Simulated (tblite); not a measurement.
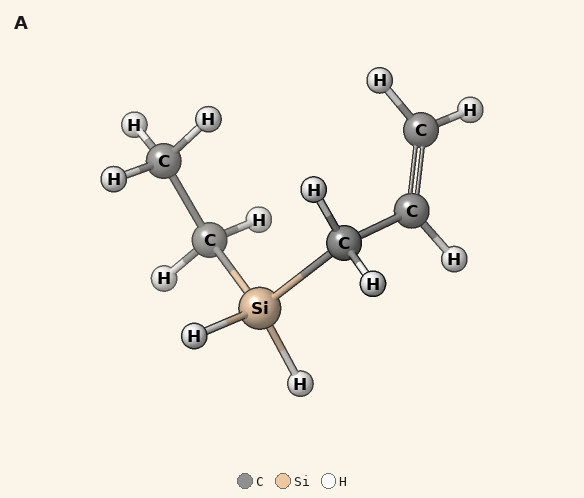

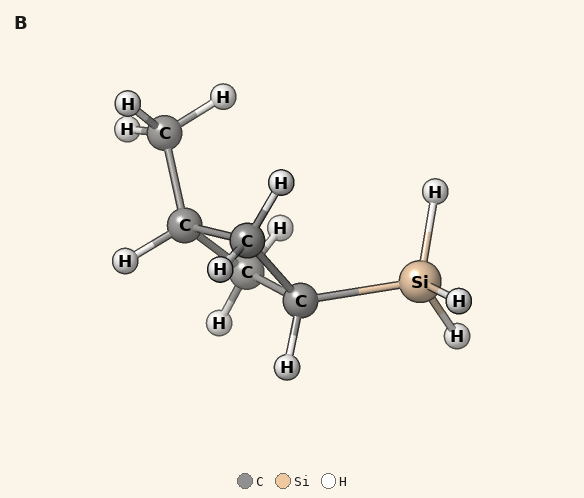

Depth is shown by fading: the farther an atom, the more it takes the colour of the background. The geometry was computed by an optimisation with GFN2-xTB. A GFN2-xTB frequency run at this geometry shows a minimum.

**How are A and B related: the same structure turned, mirror images, conformers, diastereomers or constitutional isomers?**

They are constitutional isomers of C5H12Si: A is C=CC[SiH2]CC, B is C[C@H]1C[C@@H]([SiH3])C1

Timing: of two timed runs behind this (GFN2-xTB harmonic vibrations; inputs of 18 atoms), the shorter took 0.89 s of wall time and the longer 0.92 s, on one thread of Arm Neoverse N1. The hosts were shared, so the times are rough.
